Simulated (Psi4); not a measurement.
Single-point calculation, with input and output: AlO

AlO (oxoaluminum), multiplicity 2, computed with CASSCF/def2-SVP, ROHF (Psi4 1.11).

The geometry comes from this level: PBE0-D4/def2-TZVP.

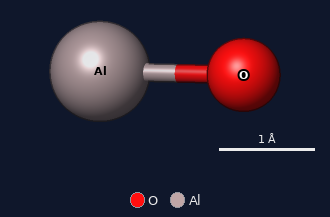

**Figure 1.** The structure (ball-and-stick view, seen at a tilt). Sticks mark near contacts.

**Input file (run.py)**
```python
import psi4

psi4.set_memory('1600 MB')
psi4.set_num_threads(1)
psi4.core.set_output_file('alo.out', False)

geom = psi4.geometry("""
0 2
O      0.000000     0.000000    -0.024920
Al     0.000000     0.000000     1.594970
units angstrom
symmetry c1
""")

options = {'basis': 'def2-SVP', 'reference': 'rohf', 'puream': True, 'scf_type': 'df', 'restricted_docc': [8], 'active': [5], 'mcscf_type': 'df', 'mcscf_maxiter': 80, 'mcscf_r_convergence': 0.0001, 'mcscf_e_convergence': 1e-06, 'nat_orbs': True, 'maxiter': 100}
psi4.set_options(options)

result = psi4.energy("casscf")
print('E =', round(result, 9))
```

Hardware: 1 thread of Intel Xeon @ 2.70GHz, 189 GiB of memory available, shared host.

Command:
```bash
python run.py
```

**Output**
```
=> Loading Basis Set <=

    Name: DEF2-SVP
    Role: ORBITAL
    Keyword: BASIS

         ---------------------------------------------------------
                                   SCF
                             ROHF Reference
                        1 Threads,   1525 MiB Core
         ---------------------------------------------------------

  ==> Geometry <==

    Molecular point group: c1
    Full point group: C_inf_v

    Geometry (in Angstrom), charge = 0, multiplicity = 2:

       Center              X                  Y                   Z               Mass
    ------------   -----------------  -----------------  -----------------  -----------------
         O            0.000000000000     0.000000000000    -1.017001665941    15.994914619570
         AL           0.000000000000     0.000000000000     0.602888334059    26.981538530000

  Running in c1 symmetry.

  Rotational constants: A = ************  B =      0.63975  C =      0.63975 [cm^-1]
  Rotational constants: A = ************  B =  19179.09385  C =  19179.09385 [MHz]
  Nuclear repulsion =   33.974177203192809

  Charge       = 0
  Multiplicity = 2
  Electrons    = 21
  Nalpha       = 11
  Nbeta        = 10

  ==> Algorithm <==

  SCF Algorithm Type is DF.
  DIIS enabled.
  MOM disabled.
  Fractional occupation disabled.
  Guess Type is SAD.
  Energy threshold   = 1.00e-08
  Density threshold  = 1.00e-08
  Integral threshold = 1.00e-12

  ==> Primary Basis <==

  Basis Set: DEF2-SVP
    Blend: DEF2-SVP
    Number of shells: 14
    Number of basis functions: 32
    Number of Cartesian functions: 34
    Spherical Harmonics?: true
    Max angular momentum: 2

   => Loading Basis Set <=

    Name: (DEF2-SVP AUX)
    Role: JKFIT
    Keyword: DF_BASIS_SCF

  ==> Integral Setup <==

  DFHelper Memory: AOs need 0.002 GiB; user supplied 1.118 GiB.
  SCF_SUBTYPE=INCORE selected. In-core MEM_DF algorithm will be used.
  Using in-core AOs.

  ==> MemDFJK: Density-Fitted J/K Matrices <==

    J tasked:                   Yes
    K tasked:                   Yes
    wK tasked:                   No
    Memory [MiB]:              1144
    Algorithm:                 Core
    Schwarz Cutoff:           1E-12
    Mask sparsity (%):       0.1953
    Fitting Condition:        1E-10

   => Auxiliary Basis Set <=

  Basis Set: (DEF2-SVP AUX)
    Blend: DEF2-UNIVERSAL-JKFIT
    Number of shells: 63
    Number of basis functions: 205
    Number of Cartesian functions: 248
    Spherical Harmonics?: true
    Max angular momentum: 4

  Minimum eigenvalue in the overlap matrix is 2.4472922418E-02.
  Reciprocal condition number of the overlap matrix is 7.9021967177E-03.
    Using symmetric orthogonalization.

  ==> Pre-Iterations <==

  SCF Guess: Superposition of Atomic Densities via on-the-fly atomic UHF (no occupation information).

   -------------------------
    Irrep   Nso     Nmo
   -------------------------
     A         32      32
   -------------------------
    Total      32      32
   -------------------------

  ==> Iterations <==

                           Total Energy        Delta E     RMS |[F,P]|

   @DF-ROHF iter SAD:  -315.58588368346778   -3.15586e+02   0.00000e+00
   @DF-ROHF iter   1:  -316.31645012662358   -7.30566e-01   1.61159e-02 DIIS
   @DF-ROHF iter   2:  -315.54954590225833    7.66904e-01   3.38070e-02 DIIS
   @DF-ROHF iter   3:  -316.56769181025305   -1.01815e+00   1.88194e-03 DIIS
   @DF-ROHF iter   4:  -316.57276995912991   -5.07815e-03   4.13561e-04 DIIS
   @DF-ROHF iter   5:  -316.57322689621873   -4.56937e-04   1.79506e-04 DIIS
   @DF-ROHF iter   6:  -316.57329959362295   -7.26974e-05   9.18667e-05 DIIS
   @DF-ROHF iter   7:  -316.57331017953624   -1.05859e-05   3.01012e-05 DIIS
   @DF-ROHF iter   8:  -316.57331149356190   -1.31403e-06   1.06793e-05 DIIS
   @DF-ROHF iter   9:  -316.57331202364361   -5.30082e-07   5.28770e-06 DIIS
   @DF-ROHF iter  10:  -316.57331238092672   -3.57283e-07   7.53931e-07 DIIS
   @DF-ROHF iter  11:  -316.57331238631758   -5.39086e-09   9.43641e-08 DIIS
   @DF-ROHF iter  12:  -316.57331238636124   -4.36557e-11   1.94043e-08 DIIS
   @DF-ROHF iter  13:  -316.57331238636169   -4.54747e-13   8.83034e-10 DIIS
  Energy and wave function converged.

  ==> Post-Iterations <==

    Orbital Energies [Eh]
    ---------------------

    Doubly Occupied:

       1A    -58.481126     2A    -20.465977     3A     -4.920023
       4A     -3.234978     5A     -3.234978     6A     -3.233109
       7A     -1.131619     8A     -0.458594     9A     -0.394916
      10A     -0.394916

    Singly Occupied:

      11A     -0.211160

    Virtual:

      12A      0.068355    13A      0.068355    14A      0.163833
      15A      0.216838    16A      0.458457    17A      0.458457
      18A      0.544513    19A      0.592129    20A      0.592129
      21A      0.698824    22A      0.698824    23A      1.066653
      24A      1.395974    25A      1.395974    26A      1.419571
      27A      1.584325    28A      3.100572    29A      3.100572
      30A      3.207643    31A      3.207643    32A      3.599444

    Final Occupation by Irrep:
              A
    DOCC [    10 ]
    SOCC [     1 ]
    NA   [    11 ]
    NB   [    10 ]

  @DF-ROHF Final Energy:  -316.57331238636169

   => Energetics <=

    Nuclear Repulsion Energy =             33.9741772031928093
    One-Electron Energy =                -508.8013963316358286
    Two-Electron Energy =                 158.2539067420812842
    Total Energy =                       -316.5733123863617493

Computation Completed

Properties will be evaluated at   0.000000,   0.000000,   0.000000 [a0]

Properties computed using the SCF density matrix

 Multipole Moments:

 ------------------------------------------------------------------------------------
     Multipole            Electronic (a.u.)      Nuclear  (a.u.)        Total (a.u.)
 ------------------------------------------------------------------------------------

 L = 1.  Multiply by 2.5417464519 to convert [e a0] to [Debye]
 Dipole X            :          0.0000000            0.0000000            0.0000000
 Dipole Y            :          0.0000000            0.0000000            0.0000000
 Dipole Z            :          2.8395850           -0.5640171            2.2755679
 Magnitude           :                                                    2.2755679

 ------------------------------------------------------------------------------------

	total time  =          0 seconds =       0.00 minutes
  Constructing Basis Sets for MCSCF...

   => Loading Basis Set <=

    Name: (DEF2-SVP AUX)
    Role: JKFIT
    Keyword: DF_BASIS_SCF

         ---------------------------------------------------------
                Multi-Configurational Self-Consistent Field
                            (a 'D E T C I' module)

         ---------------------------------------------------------

Warning: iopen=0,opentype!=closed. Making iopen=1

   ==> Parameters <==

    EX LEVEL       =        5      H0 BLOCKSIZE  =     1000
    VAL EX LEVEL   =        0      H0 GUESS SIZE =     1000
    H0COUPLINGSIZE =        0      H0 COUPLING   =       NO
    MAXITER        =       12      NUM PRINT     =       20
    NUM ROOTS      =        1      ICORE         =        1
    PRINT LVL      =        1      FCI           =      YES
    R CONV         = 1.00e-07      MIXED         =      YES
    E CONV         = 1.00e-06      MIXED4        =      YES
    R4S            =       NO      REPL OTF      =       NO
    DIAG METHOD    =      SEM      FOLLOW ROOT   =        0
    PRECONDITIONER = DAVIDSON      UPDATE        = DAVIDSON
    S              =   0.5000      Ms0           =       NO
    GUESS VECTOR   =  H0BLOCK      OPENTYPE      = HIGHSPIN
    COLLAPSE SIZE  =        1      HD AVG        = EVANGELISTI
    MAX NUM VECS   =       13      REF SYM       =     AUTO
    IOPEN        =      YES

    EX ALLOW       =  1  1  1  1  1
    STATE AVERAGE  =  0(1.00)

   ==> CI Orbital and Space information <==

   ------------------------------------
               Space    Total     A
   ------------------------------------
                 Nso       32    32
                 Nmo       32    32
               Ndocc       10    10
               Nsocc        1     1
   ------------------------------------
               MCSCF Spaces
   ------------------------------------
         Frozen DOCC        0     0
     Restricted DOCC        8     8
              Active        5     5
     Restricted UOCC       19    19
         Frozen UOCC        0     0
   ------------------------------------

   ==> Setting up CI strings <==

    There are 10 alpha and 10 beta strings
    The CI space requires 100 (1.00E+02) determinants and 1 blocks

   ==> Setting up DF-MCSCF integrals <==

  DFHelper Memory: AOs need 0.002 GiB; user supplied 1.192 GiB.
  SCF_SUBTYPE=INCORE selected. In-core MEM_DF algorithm will be used.
  Using in-core AOs.

  ==> MemDFJK: Density-Fitted J/K Matrices <==

    J tasked:                   Yes
    K tasked:                   Yes
    wK tasked:                   No
    Memory [MiB]:              1220
    Algorithm:                 Core
    Schwarz Cutoff:           1E-12
    Mask sparsity (%):       0.1953
    Fitting Condition:        1E-10

   => Auxiliary Basis Set <=

  Basis Set: (DEF2-SVP AUX)
    Blend: DEF2-UNIVERSAL-JKFIT
    Number of shells: 63
    Number of basis functions: 205
    Number of Cartesian functions: 248
    Spherical Harmonics?: true
    Max angular momentum: 4

  DFHelper Memory: AOs need 0.002 GiB; user supplied 1.192 GiB.
  SCF_SUBTYPE=INCORE selected. In-core MEM_DF algorithm will be used.
  Using in-core AOs.

   ==> Starting DF-MCSCF iterations <==

           Iter         Total Energy       Delta E   Orb RMS    CI RMS  NCI NORB
   @DF-MCSCF  1:   -316.590966310622   -1.7654e-02  1.13e-02  1.08e-13    1    1  Initial CI
   @DF-MCSCF  2:   -316.630333093325   -3.9367e-02  8.53e-03  5.30e-06    7    1  TS
   @DF-MCSCF  3:   -316.636863402469   -6.5303e-03  4.17e-03  7.23e-06    6    1  TS
   @DF-MCSCF  4:   -316.638829935642   -1.9665e-03  2.37e-03  2.52e-06    6    1  TS, DIIS
   @DF-MCSCF  5:   -316.639560455598   -7.3052e-04  1.39e-03  1.81e-06    6    1  TS, DIIS
   @DF-MCSCF  6:   -316.639997453409   -4.3700e-04  6.64e-04  2.04e-07    7    1  TS, DIIS
   @DF-MCSCF  7:   -316.640041580995   -4.4128e-05  2.62e-04  2.47e-07    6    1  TS, DIIS
   @DF-MCSCF  8:   -316.640048985697   -7.4047e-06  9.24e-05  2.07e-07    6    1  TS, DIIS
   @DF-MCSCF  9:   -316.640052915356   -3.9297e-06  8.72e-05  2.86e-08    6    1  TS, DIIS
   @DF-MCSCF 10:   -316.640054080806   -1.1654e-06  2.46e-05  1.36e-08    7    1  TS, DIIS
   @DF-MCSCF 11:   -316.640054366293   -2.8549e-07  1.12e-05  9.64e-09    6    1  TS, DIIS

          @DF-MCSCF has converged!

   @DF-MCSCF Final Energy: -316.640054366292645

   Computing CI Natural Orbitals

   ==> Starting CI iterations <==

    H0 Block Eigenvalue = -316.64005437

    Simultaneous Expansion Method (Block Davidson Method)
    Using 1 initial trial vectors

     Iter   Root       Total Energy       Delta E      C RMS

   @CI  0:     0   -316.640054366293   -6.3848E+00   1.6286E-13
    Warning: Norm of correction (root 0) is < 1.0E-13
   @CI  1:     0   -316.640054366293   0.0000E+00   7.8808E-14 c

   ==> Energetics <==

    SCF energy =         -316.573312386361749
    Total MCSCF energy = -316.640054366292645

   ==> MCSCF root 0 information <==

    MCSCF Root 0 energy =  -316.640054366292532

   Active Space Natural occupation numbers:

         A   1.948550         A   1.948550         A   1.000000
         A   0.051450         A   0.051450

   The 20 most important determinants:

    *   1   -0.974027  (    0,    0)  9AX 10AX 11AA
    *   2   -0.115519  (    2,    3)  9AX 11AA 12AX
    *   3   -0.115519  (    6,    7)  10AX 11AA 13AX
    *   4    0.080739  (    6,    3)  9AB 10AA 11AA 12AB 13AA
    *   5    0.080739  (    2,    7)  9AA 10AB 11AA 12AA 13AB
    *   6   -0.061775  (    9,    0)  9AB 10AB 11AA 12AA 13AA
    *   7   -0.058260  (    0,    9)  9AA 10AA 11AA 12AB 13AB
    *   8   -0.028220  (    9,    9)  11AA 12AX 13AX
    *   9    0.023823  (    1,    1)  9AX 10AA 11AB 12AA
    *  10   -0.023823  (    4,    2)  9AA 10AX 11AB 13AA
    *  11    0.020722  (    3,    6)  9AB 10AA 11AA 12AA 13AB
    *  12    0.020722  (    5,    4)  9AA 10AB 11AA 12AB 13AA
    *  13    0.015491  (    2,    0)  9AX 10AB 11AA 12AA
    *  14   -0.015491  (    6,    0)  9AB 10AX 11AA 13AA
    *  15   -0.014057  (    3,    4)  10AX 11AA 12AX
    *  16   -0.014057  (    5,    6)  9AX 11AA 13AX
    *  17    0.012610  (    6,    9)  10AA 11AA 12AB 13AX
    *  18   -0.012610  (    2,    9)  9AA 11AA 12AX 13AB
    *  19    0.009441  (    9,    3)  9AB 11AA 12AX 13AA
    *  20   -0.009441  (    9,    7)  10AB 11AA 12AA 13AX

Properties will be evaluated at   0.000000,   0.000000,   0.000000 [a0]

Properties computed using the CASSCF density matrix

 Multipole Moments:

 ------------------------------------------------------------------------------------
     Multipole            Electronic (a.u.)      Nuclear  (a.u.)        Total (a.u.)
 ------------------------------------------------------------------------------------

 L = 1.  Multiply by 2.5417464519 to convert [e a0] to [Debye]
 Dipole X            :          0.0000000            0.0000000            0.0000000
 Dipole Y            :          0.0000000            0.0000000            0.0000000
 Dipole Z            :          2.5697942           -0.5640171            2.0057771
 Magnitude           :                                                    2.0057771

 ------------------------------------------------------------------------------------
```

**Standard output**
```
E = -316.640054366
```

**Summary**

| quantity | value |
| --- | --- |
| outcome | converged |
| total energy | −316.640054 hartree |
| SCF energy | −316.573312 hartree |
| CASSCF energy | −316.640054 hartree |
| correlation energy | −0.066742 hartree |
| basis functions | 32 |
| wall time | 3.6 s |
| peak memory | 0.16 GiB |

**Remarks**

The record of the run, not the program, notes: active space taken by orbital order; may be a local solution.
